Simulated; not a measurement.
**Si2H4F2 (SMILES F[SiH](F)[SiH3]): CAM-B3LYP/cc-pVDZ**

What is the vertical ionisation energy of Si2H4F2 at CAM-B3LYP/cc-pVDZ? 

Program for the calculation: unnamed code.

50 further runs of the same task are left out: 50 set aside as unsound or not needed.

## 1. The system as given

The species is Si2H4F2 (8 atoms), meant as a singlet with charge 0. SMILES: `F[SiH](F)[SiH3]`. The coordinates come from a PBE0-D4/def2-TZVP relaxation.

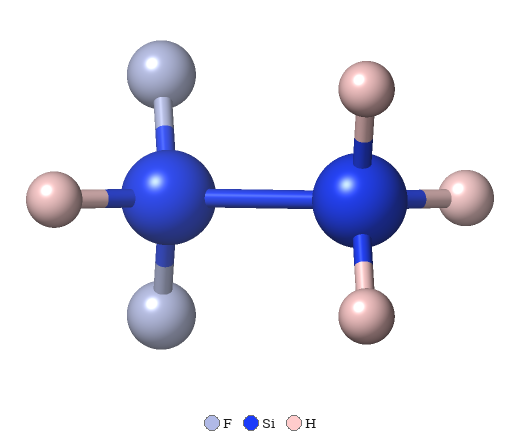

Viewed from a chosen angle; fluorine light blue, silicon blue, hydrogen pink.

## 2. A single-point energy at CAM-B3LYP/cc-pVDZ

File job.yaml:

```yaml
crystal:
  periodic: [false, false, false]
  atoms:
    - {symbol: F, position_ang: [0.971900, -1.046400, 1.729500]}
    - {symbol: Si, position_ang: [1.061800, -0.320500, 0.314000]}
    - {symbol: F, position_ang: [1.618700, -1.392500, -0.725000]}
    - {symbol: Si, position_ang: [-1.075200, 0.372800, -0.346900]}
    - {symbol: H, position_ang: [2.081000, 0.748800, 0.431800]}
    - {symbol: H, position_ang: [-1.595200, 1.352300, 0.642900]}
    - {symbol: H, position_ang: [-0.983200, 1.025300, -1.679300]}
    - {symbol: H, position_ang: [-1.987700, -0.796800, -0.422700]}
basis:
  gaussian: {orbitals: cc-pVDZ}
hamiltonian: {xc: {name: CAM-B3LYP}}
accuracy: high
output: {orbitals: {seedname: orbitals}}
```

Launch:

```console
$ dft run job.yaml --threads 1 --pin off --max-ram 3480MiB --events-out events.jsonl --progress --plain --runs-dir runs
```

Log:

```text
Warning: RAYON_NUM_THREADS=1 ignored (pool sized by the plan → 1); use --threads N
Functional definition: CAM-B3LYP
  name "CAM-B3LYP"
  parameter alpha = 0.19
  parameter beta = 0.46
  parameter omega = 0.33/bohr
  parameter ac = 0.81
  exchange = (1 - alpha - beta)*b88_x + beta*b88_x_sr(omega) + alpha*exact_x + beta*exact_x_lr(omega)
  correlation = (1 - ac)*vwn5_c + ac*lyp_c
1906 factors; integrals over basis functions are off by at most 3.9e-9 eV
412 factors; integrals over basis functions are off by at most 2.2e-9 eV
mean field evaluation 1: about -21253.1790 eV, gradient 3.9e1 eV
mean field evaluation 2: about -21251.8697 eV, gradient 5.2e1 eV
mean field evaluation 4: about -21255.6129 eV, gradient 1.0e0 eV
mean field evaluation 8: about -21255.7263 eV, gradient 5.5e-2 eV
mean field evaluation 16: about -21255.7263 eV, gradient 8.0e-6 eV
mean field -21255.72628570 eV, -781.1335333509 hartree, gradient 1.0e-8 eV, S^2 0.000000; 0 other end points of the search recorded, 0 dependent functions left out
reference -21255.72630557 eV, -781.1335340810 hartree; 25, 25 occupied and 59, 59 virtual orbitals, 1906 factors
Total energy: -21255.72630557 eV, -781.1335340810 hartree
```

Wall time 5.4 s (1 thread of Intel Xeon 6975P-C (Granite Rapids), shared host); peak memory 0.34 GiB.

## 3. The doublet cation

File input.yaml:

```yaml
crystal:
  periodic: [false, false, false]
  atoms:
    - {symbol: F, position_ang: [0.971900, -1.046400, 1.729500]}
    - {symbol: Si, position_ang: [1.061800, -0.320500, 0.314000]}
    - {symbol: F, position_ang: [1.618700, -1.392500, -0.725000]}
    - {symbol: Si, position_ang: [-1.075200, 0.372800, -0.346900]}
    - {symbol: H, position_ang: [2.081000, 0.748800, 0.431800]}
    - {symbol: H, position_ang: [-1.595200, 1.352300, 0.642900]}
    - {symbol: H, position_ang: [-0.983200, 1.025300, -1.679300]}
    - {symbol: H, position_ang: [-1.987700, -0.796800, -0.422700]}
basis:
  gaussian:
    orbitals: cc-pVDZ
total_charge: 1
magnetization:
  spin_polarized: true
  initial_magnetization: 1
hamiltonian:
  xc: {name: CAM-B3LYP}
accuracy: high
output: {orbitals: {seedname: orbitals}}
```

Launch:

```console
$ dft run input.yaml --threads 1 --pin off --max-ram 3480MiB --events-out events.jsonl --progress --plain --runs-dir runs
```

Log:

```text
Warning: RAYON_NUM_THREADS=1 ignored (pool sized by the plan → 1); use --threads N
Functional definition: CAM-B3LYP
  name "CAM-B3LYP"
  parameter alpha = 0.19
  parameter beta = 0.46
  parameter omega = 0.33/bohr
  parameter ac = 0.81
  exchange = (1 - alpha - beta)*b88_x + beta*b88_x_sr(omega) + alpha*exact_x + beta*exact_x_lr(omega)
  correlation = (1 - ac)*vwn5_c + ac*lyp_c
1905 factors; integrals over basis functions are off by at most 3.9e-9 eV
412 factors; integrals over basis functions are off by at most 2.2e-9 eV
mean field evaluation 1: about -21235.8301 eV, gradient 5.3e1 eV
mean field evaluation 2: about -21219.7632 eV, gradient 8.9e1 eV
mean field evaluation 4: about -21244.7531 eV, gradient 8.2e-1 eV
mean field evaluation 8: about -21244.8759 eV, gradient 1.1e-1 eV
mean field evaluation 16: about -21244.8766 eV, gradient 2.0e-3 eV
mean field evaluation 32: about -21244.8766 eV, gradient 1.6e-7 eV
mean field -21244.87656668 eV, -780.7348135311 hartree, gradient 4.8e-8 eV, S^2 0.756716; 0 other end points of the search recorded, 0 dependent functions left out
reference -21244.87658707 eV, -780.7348142802 hartree; 25, 24 occupied and 59, 60 virtual orbitals, 1905 factors
Total energy: -21244.87658707 eV, -780.7348142802 hartree
```

Wall time 10 s (1 thread of Intel Xeon 6975P-C (Granite Rapids), shared host); peak memory 0.49 GiB.

## 4. Outcome

Level: CAM-B3LYP/cc-pVDZ.

```
                                          quantity          value
                     singlet Si2H4F2: total energy  -781.13353 Eh
                      singlet Si2H4F2: HOMO energy       -9.80 eV
                      singlet Si2H4F2: LUMO energy        1.06 eV
                    singlet Si2H4F2: HOMO–LUMO gap       10.86 eV
                      doublet cation: total energy  -780.73481 Eh
doublet cation: HOMO energy (highest over α and β)      -17.29 eV
 doublet cation: LUMO energy (lowest over α and β)      -11.88 eV
                              doublet cation: ⟨S²⟩          0.757
vertical ionisation energy (to the doublet cation)      10.850 eV
```

What this shows: The vertical ionisation energy comes to 10.85 eV (1047 kJ/mol). −ε(HOMO) before ionisation, 9.80 eV, is 1.05 eV below this ionisation energy.
